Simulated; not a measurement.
A series of calculations on CH6BNS

## 1. Relaxation

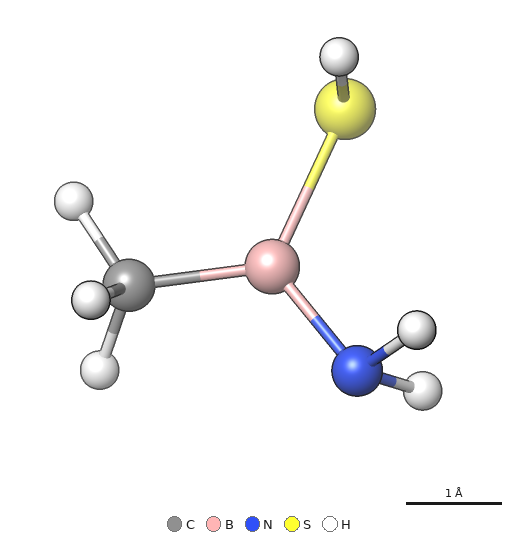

Starting structure of CH6BNS (coarse preliminary run). The picture is a ball-and-stick view, seen face on.

Level of theory: RKS PBE-D4/def2-SVP.

Input file:
```yaml
crystal:
  periodic: [false, false, false]
  atoms:
    - {symbol: C, position_ang: [-1.035400, 0.521600, -0.662900]}
    - {symbol: B, position_ang: [0.113800, -0.234400, -0.012600]}
    - {symbol: N, position_ang: [0.014500, -0.619000, 1.443000]}
    - {symbol: S, position_ang: [1.704100, -0.680300, -1.041700]}
    - {symbol: H, position_ang: [-0.862100, 0.760100, -1.761300]}
    - {symbol: H, position_ang: [-1.224600, 1.546000, -0.144500]}
    - {symbol: H, position_ang: [-1.986200, -0.032700, -0.594900]}
    - {symbol: H, position_ang: [0.191200, -1.641500, 1.498200]}
    - {symbol: H, position_ang: [0.886700, -0.186500, 1.967200]}
    - {symbol: H, position_ang: [2.281100, 0.515400, -0.687500]}
basis:
  gaussian: {orbitals: def2-SVP}
hamiltonian: {xc: pbe, dispersion: d4}
relax: {f_tol: 0.03, max_steps: 250}
```

What does the optimiser find from here?

Answer. The atom that moves furthest after the best rigid fit is H10 (1.53 Å). By element the largest moves are H 1.53 Å, N 0.51 Å, S 0.45 Å, B 0.21 Å, C 0.12 Å. Near-neighbour distances that change, for instance: B2–S4 1.946 → 1.840 Å, B2–N3 1.509 → 1.409 Å, N3–H9 1.106 → 1.020 Å, C1–B2 1.522 → 1.585 Å. Bond angles that change, for instance: B2–N3–H8 106.9° → 124.7°, B2–N3–H9 107.8° → 121.7°, H8–N3–H9 103.0° → 113.6°. Among other motions, groups turn about B2–S4 by about 90°, C1–B2 by about 55°. The optimiser took 16 steps. The run took about 30 core-seconds on a shared host.

The structure at the end:

```xyz
10

C    -1.1180    0.5876   -0.6051
B     0.2275   -0.0772   -0.0962
N     0.4306   -0.3819    1.2645
S     1.5032   -0.4408   -1.3706
H    -0.9197    1.4847   -1.2275
H    -1.7872    0.8928    0.2253
H    -1.6841   -0.1188   -1.2487
H     1.2698   -0.8206    1.6421
H    -0.2743   -0.1738    1.9720
H     2.4352   -1.0033   -0.5527
```

The end point in the same view:

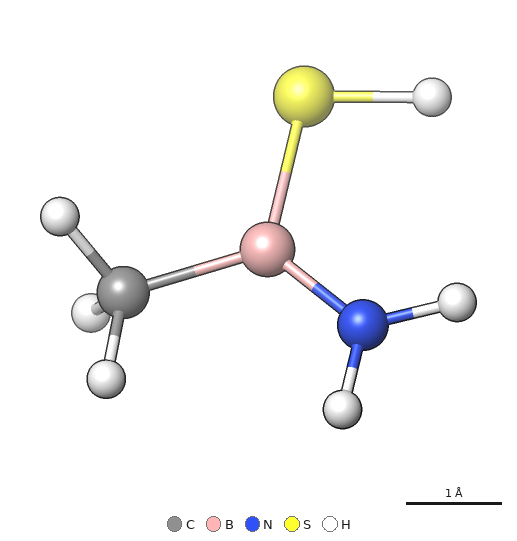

## 2. Relaxation

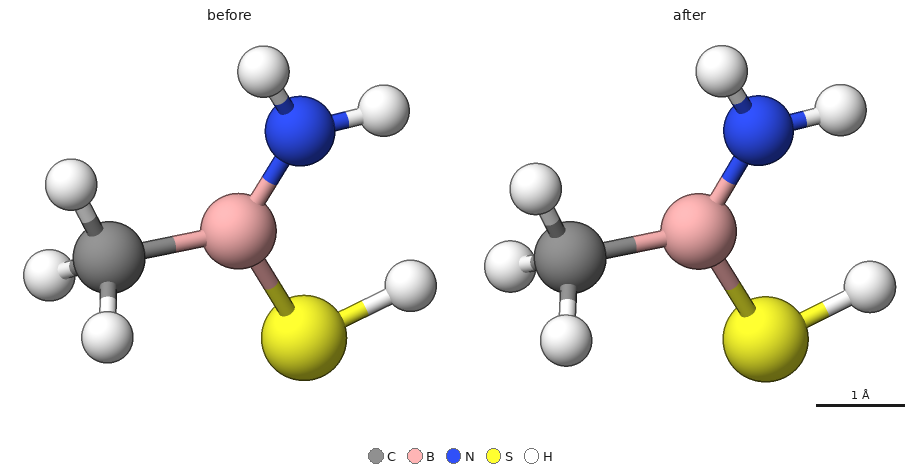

The structure of CH6BNS before (left) and after (right) a relaxation, at one scale.

A ball-and-stick model, seen at a tilt.

Computed with an electronic-structure code, RKS PBE0-D4/def2-TZVP. Settings: force threshold 0.005 eV/Å; at most 200 steps.

Q: What changed between the two?

A: Over 13 accepted moves (15 points after the start) the energy falls by 0.80 kcal/mol. Largest force component: 0.54 eV/Å at the start, 0.0035 eV/Å at the end. The line search rejected the trial steps at points 12, 14 of the run, counted from 0. The forces were under the threshold at step 10 (counted from 0), but the run went on from there. The largest move after the best rigid fit is that of an H atom, 0.10 Å. By element the largest moves are H 0.10 Å, S 0.06 Å, N 0.03 Å, B 0.01 Å, C 0.01 Å. Among the contacts that change: H–S 1.362 → 1.343 Å, C–H 1.111 → 1.094 Å, H–N 1.019 → 1.005 Å, B–C 1.585 → 1.572 Å.

## 3. Scan

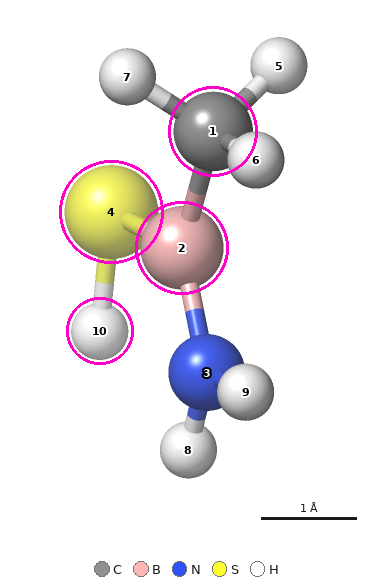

CH₆BNS: the C1–B2–S4–H10 dihedral angle is varied, with the rest of the molecule carried along rigidly. The picture shows the minimum geometry. The ringed atoms are those of the scanned coordinate. The picture is a ball-and-stick view, seen almost along the central bond, with a slight tilt.

Computed with an electronic-structure code: r2SCAN-D4, PBE-D4, basis def2-TZVPP, on geometries moved rigidly from the minimum at PBE0-D4/def2-TZVP. Energies are counted from the PBE0-D4/def2-TZVP minimum geometry at the same level.

```xyz
10

C    -1.1115    0.5886   -0.5930
B     0.2130   -0.0984   -0.0967
N     0.4603   -0.3156    1.2610
S     1.4130   -0.5998   -1.3819
H    -0.8936    1.4929   -1.1688
H    -1.7741    0.8682    0.2301
H    -1.6699   -0.0741   -1.2609
H     1.2886   -0.7506    1.6270
H    -0.1991   -0.0396    1.9680
H     2.3564   -1.1230   -0.5818
```

### What energies does the calculation give (the dihedral: 21.9, 57.9, 93.9, 129.9, 165.9, 180.1, 201.9, 237.9, 273.9, 309.9, 345.9°)?

Energies in kJ/mol.

```
dihedral angle (°)  r2SCAN-D4  PBE-D4
              21.9        5.7     5.6
              57.9       24.5    23.5
              93.9       35.4    33.9
             129.9       20.5    19.5
             165.9        2.0     1.9
             180.1        0.0     0.0
             201.9        4.6     4.3
             237.9       25.2    24.0
             273.9       35.2    33.8
             309.9       20.1    19.2
             345.9        3.4     3.4
```

With r2SCAN-D4: of the computed points the lowest is at the dihedral 180.1°, 0.0 kJ/mol. Local maxima lie at 93.9° (35.4 kJ/mol), 273.9° (35.2 kJ/mol). The highest point, at 93.9°, lies 35.4 kJ/mol above the lowest and gives an upper estimate of the barrier to rotation, since the rotor is rigid. At 93.9° the levels give PBE-D4 33.9 kJ/mol, r2SCAN-D4 35.4 kJ/mol.

The computed profile:

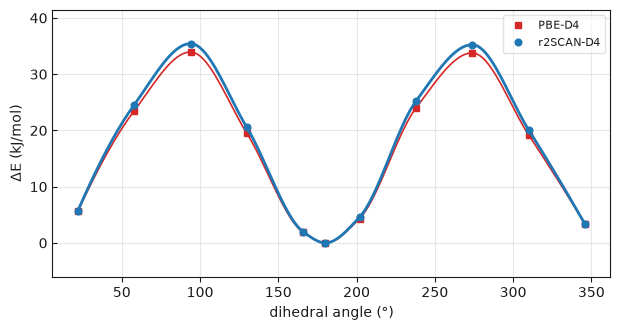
